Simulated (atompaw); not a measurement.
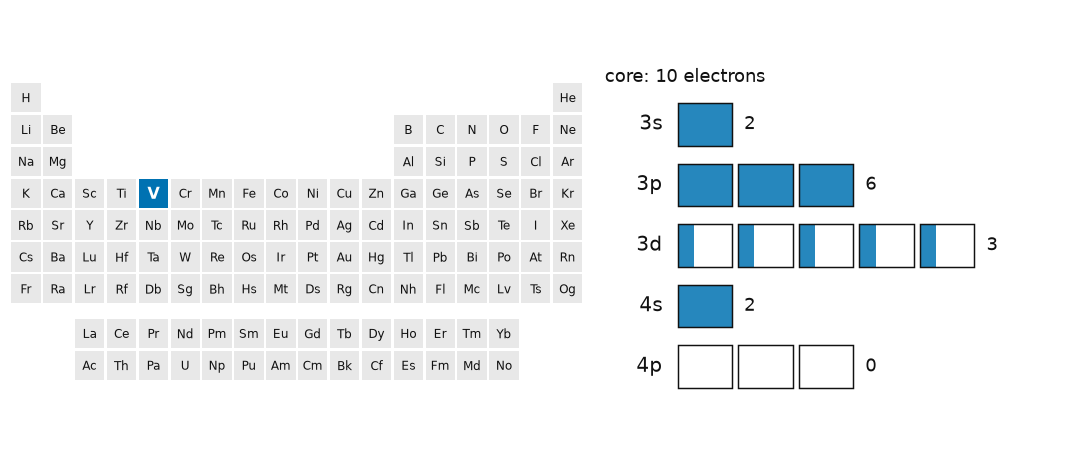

**Figure 1.** Left, the place of vanadium in the periodic table; right, the valence shells of the reference configuration: a box for each of the 2l + 1 orbitals, shaded by the share of the shell that is filled, with the electron count at the right.

Pseudopotential generation, with input and output: V

- system: vanadium (V, Z = 23), core [Ne], reference valence 3s2 3p6 3d3 4s2 4p0, valence charge 13.
- method: PAW (atompaw) potential, PBE, scalar-relativistic, made with atompaw 4.2.0.5

## The input
```
V 23
GGA-PBE scalarrelativistic loggrid 1500 logderivrange -7 5 301
4 4 3 0 0 0
4 1 0
3 2 3
0 0 0
c
c
v
v
c
v
v
v
3
2.55 2.20 2.50 1.30
n
n
y
2.95
n
y
0.2
y
1.3
n
custom rrkj gramschmidtortho besselshape
4 0.5 troulliermartins
1.35
1.45
1.35
1.55
2.55
2.55
2.55
2.55
```

The lines that ask for output files, and the closing END, are left off the end of the input.

Run as:
```bash
atompaw < V.input > V.log
```

## Log
```
 Completed calculations for V (AE)

 Exchange-correlation type: GGA, Perdew-Burke-Ernzerhof

 Radial integration grid is logarithmic
 r0 =   3.5730895E-04 h =   8.2181060E-03   n =      1500 rmax =   8.0000000E+01

 Scalar relativistic calculation

 AEatom converged in  36 iterations
   nz     =  23.00
   delta  =       8.065812637125E-17

 All Electron Orbital energies:
  n  l      occupancy      energy
  1  0      2.0000000E+00 -3.9429617E+02
  2  0      2.0000000E+00 -4.4293241E+01
  3  0      2.0000000E+00 -5.1622107E+00
  4  0      2.0000000E+00 -3.4560820E-01
  2  1      6.0000000E+00 -3.6981453E+01
  3  1      6.0000000E+00 -3.2369729E+00
  4  1      0.0000000E+00 -1.0612241E-01
  3  2      3.0000000E+00 -3.7959068E-01

 Total energy
   Total                    :    -1898.01046936664625

 ---
 Completed calculations for V (SC)

 Exchange-correlation type: GGA, Perdew-Burke-Ernzerhof

 Radial integration grid is logarithmic
 r0 =   3.5730895E-04 h =   8.2181060E-03   n =      1500 rmax =   8.0000000E+01

 Scalar relativistic calculation

 SCatom converged in   1 iterations
   nz     =  23.00
   delta  =       8.414889382083E-18

 Valence Electron Orbital energies:
  n  l      occupancy      energy
   3  0      2.0000000E+00 -5.1622107E+00
   4  0      2.0000000E+00 -3.4560820E-01
   3  1      6.0000000E+00 -3.2369729E+00
   4  1      0.0000000E+00 -1.0612241E-01
   3  2      3.0000000E+00 -3.7959068E-01

 Total energy
   Total                    :    -1898.01046936665080
   Valence                  :     -213.41390829464058

 PAW parameters:
       lmax =            3
         rc =    2.5561569277179146
        irc =         1081
   rc_shape =    2.2046234815682975
    rc_vloc =    2.5144809537470882
    rc_core =    1.3027609014154893
   Vloc: Norm-conserving Troullier-Martins with l= 4;e=   5.0000E-01
   Projector type: RRKJ pseudization + Gram-Schmidt ortho.
   Bessel compensation charge shape zeroed at   2.2046E+00

 Number of basis functions     8
 No.   n  nodes  l      Energy         Cp coeff         Occ
  1    3    2    0   -0.5162211E+01  0.1000000E+01  0.2000000E+01
  2    4    3    0   -0.3456082E+00  0.3365401E+00  0.2000000E+01
  3    3    1    1   -0.3236973E+01  0.1000000E+01  0.6000000E+01
  4    4    2    1   -0.1061224E+00  0.2190243E+00  0.0000000E+00
  5    3    0    2   -0.3795907E+00  0.1000000E+01  0.3000000E+01
  6  999    1    2    0.2950000E+01 -0.7835246E-01  0.0000000E+00
  7  999    0    3    0.2000000E+00  0.1000000E+01  0.0000000E+00
  8  999    1    3    0.1300000E+01 -0.2501608E+00  0.0000000E+00

 Eigenvalues of overlap operator (in the basis of projectors):
    1        1.75095990E-01
    2        4.68751934E-01
    3        3.25146321E+00
    4        9.90094464E+00
    5        1.99563644E+01
    6        3.05213479E+01
    7        1.36359746E+02
    8        2.02320265E+02

 Orbital leakage outside PAW augmentation regions
   orb  is_core?  %out_of_sphere
   1 0    T           0.00
   2 0    T           0.00
   3 0    F           0.10
   4 0    F          71.42
   2 1    T           0.00
   3 1    F           0.42
   4 1    F          89.71
   3 2    F          10.32

 Summary of PAW energies
   Total valence energy     :   -213.41391064809787
   Smooth energy            :     31.66553280892575
   One center               :   -245.07944345702361
   Smooth kinetic           :     46.17062727697790
   Vloc energy              :     -1.72988579863186
   Smooth exch-corr         :    -15.46860084984656
   One-center xc            :    -74.75319809580185
```

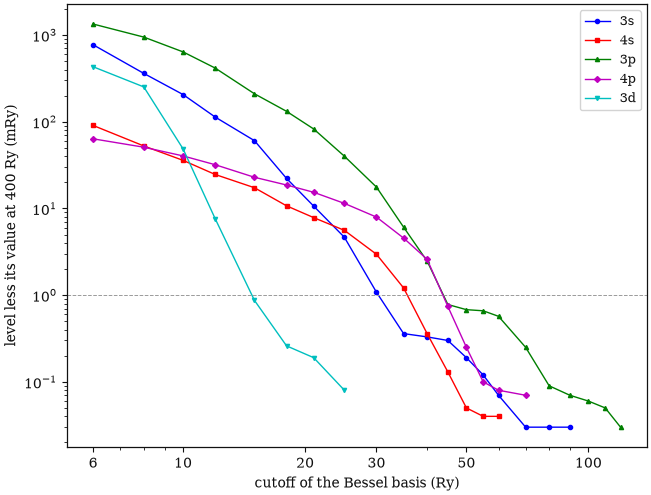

**Figure 2.** The pseudo-atom Hamiltonian at the reference potential is diagonalised in spherical Bessel functions (20 bohr box) up to the cutoff. Curves: distance of each valence level from its value at 400 Ry.

- Cutoffs from which each level stays within 1 mRy: 3s: 35 Ry; 4s: 40 Ry; 3p: 45 Ry; 4p: 45 Ry; 3d: 15 Ry.
- Cutoffs for 10 and 1 mRy in the occupation-weighted sum of levels: 45 Ry and 80 Ry, on the ladder of cutoffs that was run.

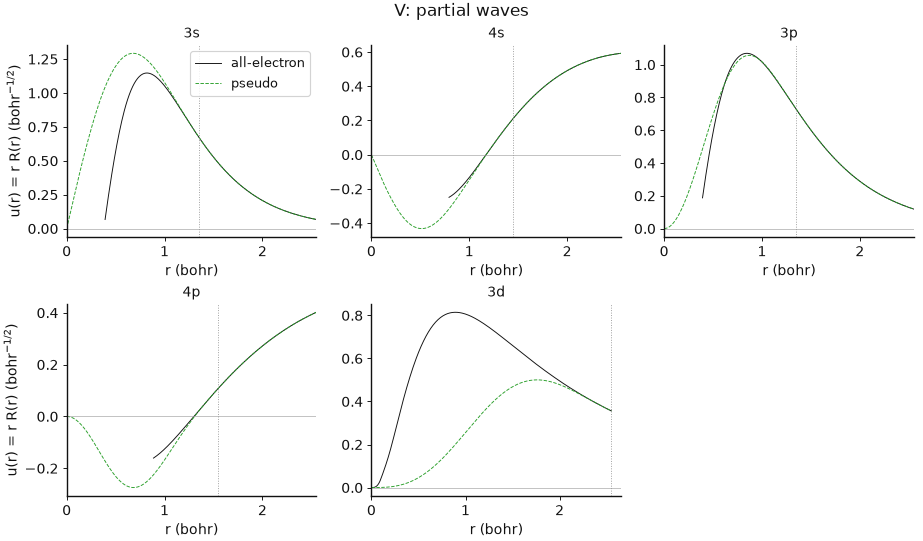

**Figure 3.** Pseudo-waves (dashed) against the all-electron radial functions (solid). Dotted lines mark the matching radii. The innermost oscillations of some all-electron curves aren't drawn. Pseudo-waves: 3s has no node; 4s has a node at about 1.2 bohr; 3p has no node; 4p has a node at about 1.3 bohr; 3d has no node. A node in 4s and 4p is allowed, since a lower shell of the same l is also in the valence.

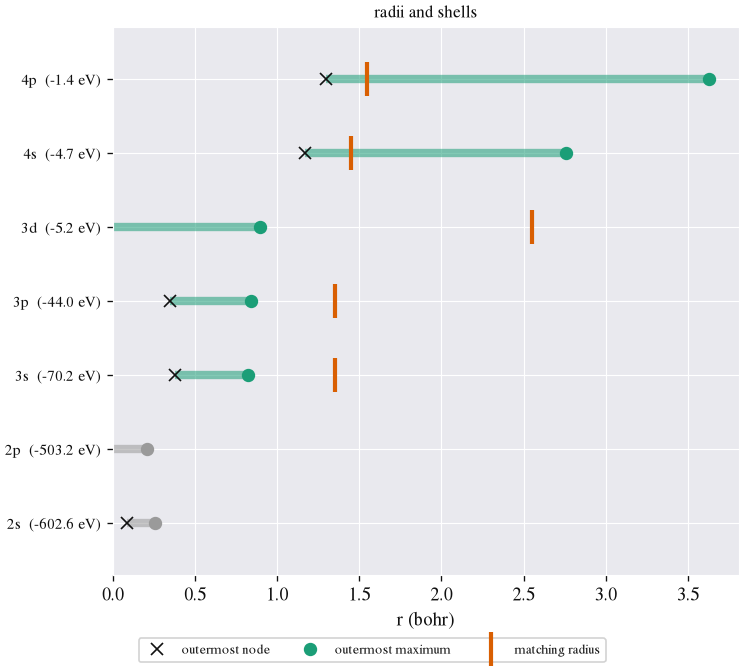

**Figure 4.** Outer shells of the all-electron reference atom: each bar runs from the outermost node (or the nucleus) to the outermost maximum of u(r); the tick is the radius chosen for the pseudo-wave. Shells without a tick have no pseudo-wave of their own. Levels, nodes and maxima are from ld1.x, scalar-relativistic.

- Radii against the shells: 3s: 1.35 bohr, outside the maximum; 3p: 1.35 bohr, outside the maximum; 3d: 2.55 bohr, outside the maximum; 4s: 1.45 bohr, between node and maximum; 4p: 1.55 bohr, between node and maximum.

## Key numbers

- outcome: generated
- cutoffs needed: 45 Ry and 80 Ry (the cutoffs, on a coarse ladder, from which the occupation-weighted sum of valence levels, in a spherical-Bessel basis at the reference potential, stays within 10 and 1 mRy of its value at 400 Ry); ghost states and empty shells don't enter this sum
- ghost test: no ghost state below the valence levels in the s, p, d, f channels (spherical-Bessel basis up to 400 Ry, 20 bohr box)
- lowest eigenvalue of the overlap operator S in a Bessel basis (separate test): 0.12 (s channel)
- overlap eigenvalues printed by atompaw (projector basis): 0.175, 0.469, 3.25, 9.9, 20, 30.5, 136, 202
- share of each valence orbital outside the PAW sphere: 3s 0 %, 4s 71 %, 3p 0 %, 4p 90 %, 3d 10 %
- range over which the phases arctan(r u′/u) at the test radius agree within 0.05 rad (a looser test near the poles than one of phase shifts): s: over the whole range computed; p: over the whole range computed; d: up to about 1.6 Ry; f: over the whole range computed
- valence energy, all-electron and PAW: −213.4139 and −213.4139 Ry
- hardware: 1 CPU thread, shared host
- wall time: 3.3 s
